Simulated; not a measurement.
Run report: CH₃ClFOTa (charge −1), single-point calculation

The run: single-point calculation of CH₃ClFOTa, charge −1, multiplicity 3. Method and program: UKS HSE06-d3bjatm/def2-TZVPP.

The geometry comes from this level: PBE0-D4/def2-TZVP.

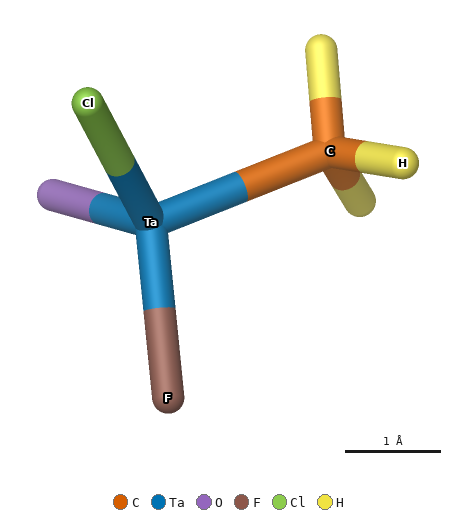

The structure (stick view, seen at a tilt). Sticks mark near contacts.

## The input
```yaml
crystal:
  periodic: [false, false, false]
  atoms:
    - {symbol: C, position_ang: [-0.838860, -0.278906, 0.692923]}
    - {symbol: Ta, position_ang: [0.773958, 0.150872, -0.640815]}
    - {symbol: O, position_ang: [2.154790, -0.168818, 0.310910]}
    - {symbol: F, position_ang: [0.687209, -1.076924, -2.048956]}
    - {symbol: Cl, position_ang: [0.678885, 2.382574, -1.188482]}
    - {symbol: H, position_ang: [-1.805444, -0.115788, 0.205046]}
    - {symbol: H, position_ang: [-0.785007, -1.316024, 1.038521]}
    - {symbol: H, position_ang: [-0.773432, 0.365915, 1.575154]}
basis:
  gaussian: {orbitals: def2-TZVPP}
total_charge: -1
magnetization: {spin_polarized: true, initial_magnetization: 2}
hamiltonian: {xc: {name: HSE06}, dispersion: d3bjatm}
```

Run as:
```bash
dft run in.yaml --threads 4 --pin off --events-out ev --progress --plain --max-ram 10444MiB
```

## Log
```
Error: a molecule whose nuclei and cores have a total charge of 56 cannot have a net charge of -1 together with 2 unpaired electrons
```

## What the run reported

| quantity | value |
| --- | --- |
| outcome | refused by the program |
| hardware | 4 threads of Intel Xeon, 15 GiB of memory available, shared host |

## Diagnosis

A setting was made wrong on purpose: the charge and multiplicity don't fit the number of electrons. The program refused the input: “a molecule whose nuclei and cores have a total charge of 56 cannot have a net charge of -1 together with 2 unpaired electrons”

Time and hardware: the run behind this (8 atoms in its input) lasted 0.05 s of wall time on 4 threads of Intel Xeon 6975P-C. The machine was shared, so the time is rough. The program was a development build.
